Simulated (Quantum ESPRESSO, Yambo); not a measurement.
A series of runs on GaN (honeycomb monolayer).

The cell holds 2 atoms: 1 Ga and 1 N. Its edges and angles: a = 3.214 Å, b = 3.214 Å, c = 14.000 Å, α = 90.0°, β = 90.0°, γ = 120.0°. Vacuum lies along c.

```xyz
2
Lattice="3.2137 0.0000 0.0000 -1.6069 2.7832 0.0000 0.0000 0.0000 14.0000" Properties=species:S:1:pos:R:3
Ga    0.0000    1.8555    7.0006
N     1.6069    0.9277    6.9994
```

The structure was relaxed with PBE. The runs that relaxed it are not among those shown.

Gaps on the mesh. One mesh (6×6×1), Godby-Needs plasmon pole, 71 bands in every cell; biaxial strain per length. Fractional positions are the same in all cells. Bindings count from the shifted direct gap of the exciton run. Program: Yambo 5.3.0.

```tsv
run	strain (%)	PBE gap (eV)	G0W0 gap (eV)
-2 %	-2	2.501	4.510
-1 %	-1	2.336	4.335
+0 %	0	2.161	4.141
+2 %	2	1.789	3.702
+4 %	4	1.398	3.208
```

Q: Fit the last column against the strain by a parabola and predict the withheld run, +1 % (strain = 1). How good is the prediction?

A parabola y = a + b x + c x² by least squares on 5 rows; the slopes between neighbouring rows, -0.1749, -0.1941, -0.2191 and -0.2472 eV per %, show how far the series bends.

G0W0: 4.139 −0.2016 x −0.0079 x² eV, with an r.m.s. residual of 0.002 eV. It predicts 3.930 eV; the run gave 3.929 eV, a miss of −0.001 eV, 0 % of the range of the series. The prediction is good.

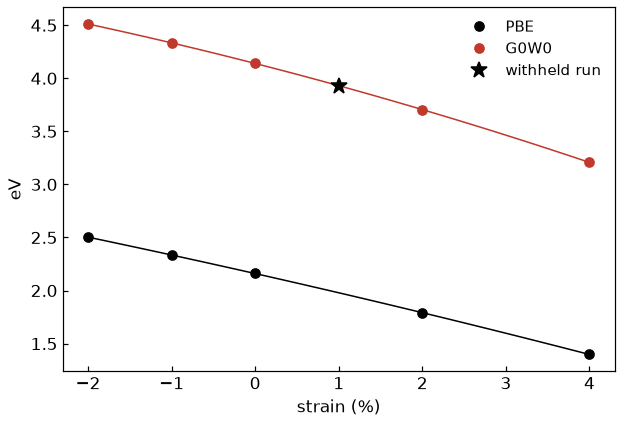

The fit and the withheld run.

At zero strain the slopes are −178 (PBE) and −202 (G0W0) meV per %.

Limits: not at the basis limit; no spin-orbit coupling.

Measured cost of this study's runs, whether or not they are used above (PBE, GaN, 2 atoms, cutoff 104 Ry), on shared hosts:

| program | run | k-mesh | bands | hardware | runs | wall time |
| --- | --- | --- | --- | --- | --- | --- |
| Quantum ESPRESSO's pw.x | SCF | 12×12×1 | – | 4 MPI ranks of Arm Neoverse V1 | 6 | 29 to 41 s each |
| Quantum ESPRESSO's pw.x | states at fixed density | 6×6×1 | 71 | 4 MPI ranks of Arm Neoverse V1 | 6 | 15 to 22 s each |

Each time is that of one step. Some steps read the files of earlier runs, which need not all be listed here.

[Paths, hosts, dates, memory and timing lines, banners, echoed tables and standing remarks are left out of the program output.]

[Logs are printed without paths, hosts, clocks, repeated set-up lines and the standing remarks that a program may print on its own settings, such as how far it seeks lower states.]

[Runs of the session that timed out or met a known fault of the program may be left out.]

[Hosts, paths, dates, database ids (printed as entryN), source tags and the programs' standing remarks are cut or masked in the printed files.]

[This study's Quantum ESPRESSO runs used version 7.5.]
